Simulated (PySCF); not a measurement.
# EPR calculation, with input and output: C7H5N2O

- system: C7H5N2O, multiplicity 2
- method: UKS B3LYP, pcH-1 on C H N O, non-relativistic, mean-field spin-orbit, GIAO (PySCF 2.14.0)

It belongs to a series of runs on one base structure; here: H removed from sp3 C.

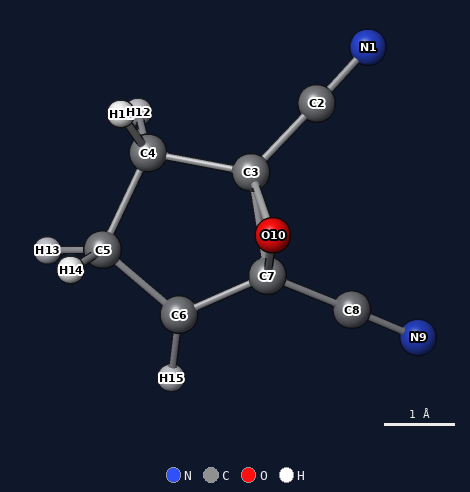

Fig. 1: The structure as given in the input (ball-and-stick view, seen at a tilt; atoms are numbered from 1 in the order of the input). Bond lengths as drawn: C–C 1.42 to 1.54 Å, C–H 1.07 to 1.10 Å, C–N 1.14 to 1.15 Å and C–O 1.39 to 1.42 Å.

Results in brief:

- outcome: converged
- total energy: −454.358939 hartree
- ⟨S²⟩: 0.756
- isotropic g: 2.0028
- hardware: 1 CPU thread, shared host
- wall time: 98 s
- peak memory: 0.96 GiB

The input:
```
{"job": {"kind": "epr", "basis": "pcH-1"}, "charge": 0, "multiplicity": 2}
N      0.763933     3.235918     0.450237
C      0.491169     2.126034     0.526476
C      0.123865     0.754654     0.578694
C     -1.315686     0.359861     0.288073
C     -1.236007    -1.103473    -0.200644
C      0.175712    -1.321690    -0.601885
C      1.033460    -0.345408     0.018939
C      2.338541    -0.076944    -0.497653
N      3.372432     0.128698    -0.939117
O      0.821886    -0.116442     1.409170
H     -1.930210     0.465247     1.182329
H     -1.715385     1.013673    -0.488959
H     -1.926777    -1.300307    -1.022917
H     -1.511200    -1.787349     0.613134
H      0.509856    -2.024484    -1.337787
```

The first line tells a small driver script what to run in PySCF; the rest is the geometry in Å.

Launch command:
```bash
OMP_NUM_THREADS=1 python <driver script> task.json out
```

The program's output:
```
UKS, coarse grid
  cycle   1  E = -454.19815991  |g| = 6.19e-01
  cycle   2  E = -453.54661730  |g| = 1.41e+00
  cycle   3  E = -454.34464901  |g| = 1.83e-01
  cycle   4  E = -454.35488198  |g| = 9.95e-02
  cycle   5  E = -454.35860375  |g| = 2.88e-02
  cycle   6  E = -454.35895370  |g| = 6.28e-03
  cycle   7  E = -454.35897602  |g| = 2.87e-03
  cycle   8  E = -454.35897974  |g| = 2.19e-03
  cycle   9  E = -454.35898092  |g| = 9.04e-04
UKS, final grid
  cycle   1  E = -454.35893741  |g| = 2.06e-03
  cycle   2  E = -454.35892836  |g| = 5.11e-03
  cycle   3  E = -454.35893918  |g| = 1.88e-04
  cycle   4  E = -454.35893920  |g| = 6.57e-05
  cycle   5  E = -454.35893920  |g| = 6.09e-05
  cycle   6  E = -454.35893921  |g| = 3.87e-05
  cycle   7  E = -454.35893921  |g| = 1.29e-05
E = -454.35893921 Eh   <S^2> = 0.7562 (exact 0.7500)
g shifts (ppm)      1          2          3
  rmc          -166       -166       -166
  gc             19         29         37
  oz_so          82        684        963
  total         -65        547        835
hyperfine (MHz)  atom isotope    a_iso     a_fc   dipolar eigenvalues
    0   14N       0.98       0.98     -1.78     -1.56      3.34
    1   13C      -1.96      -1.96     -2.96     -0.40      3.37
    2   13C      35.63      35.63    -10.42     -9.41     19.83
    3   13C       9.05       9.05     -1.70     -0.54      2.25
    4   13C     -25.87     -25.87     -2.24      0.90      1.34
    5   13C      81.18      81.18    -74.54    -74.41    148.96
    6   13C     -45.81     -45.81     -8.66      2.06      6.60
    7   13C       2.11       2.11     -1.28      0.27      1.01
    8   14N      -0.18      -0.18     -1.39      0.49      0.90
    9   17O     -10.02     -10.02    -34.30     16.24     18.06
   10    1H       1.76       1.76     -2.38     -1.37      3.76
   11    1H       1.31       1.31     -2.70     -1.54      4.24
   12    1H      61.13      61.13     -4.18     -3.97      8.16
   13    1H     131.86     131.86     -5.66     -2.89      8.54
   14    1H     -62.37     -62.37    -35.87     -0.41     36.27
```

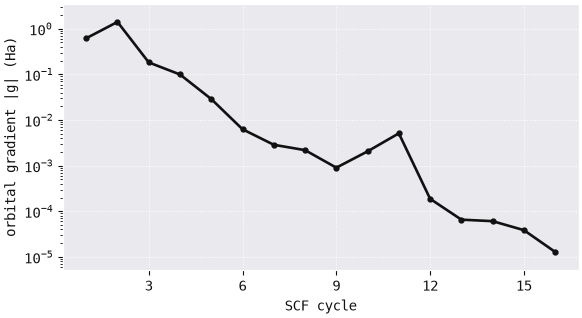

Fig. 2: Convergence of the self-consistent field: orbital gradient |g| against the SCF cycle. All cycles printed in the log are drawn one after another.

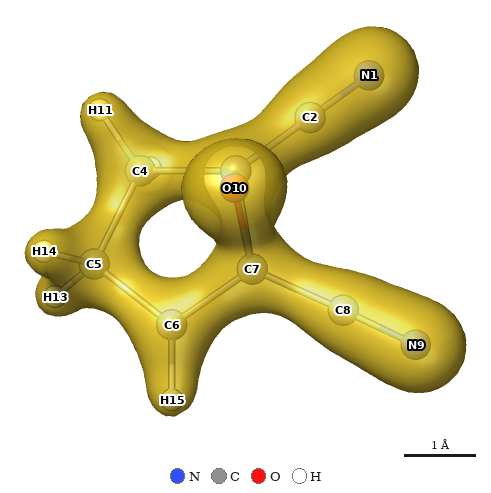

Fig. 3: Isosurface of the total electron density at 1 e/Å³ (yellow), seen at a tilt. At this value the surface is in one piece. On the grid the lowest density along these lines, outside the cores, is 3.4 e/Å³ (C–N, 1.14 Å), 1.9 e/Å³ (C–O, 1.39 Å), 1.9 e/Å³ (C–C, 1.42 Å) and 2 e/Å³ (C–H, 1.07 Å).

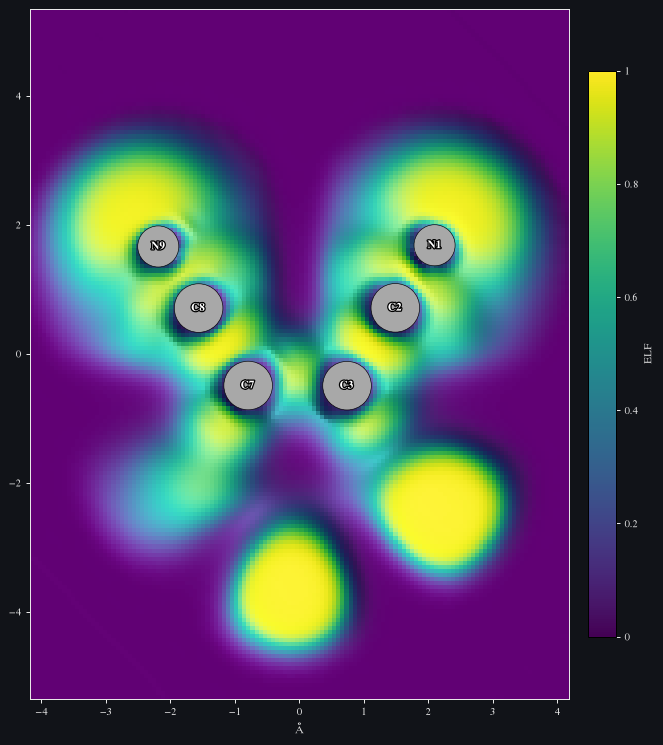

Fig. 4: Electron localisation function on the plane of atoms C2, C3 and C7. Grey discs, where drawn, cover atomic cores. The section cuts through N and C sites. C–N (1.14 Å): the ELF peaks at about 0.85 between the atoms; a double or triple bond.

Hardware: one thread of Arm Neoverse V1. The machine was shared with other jobs.
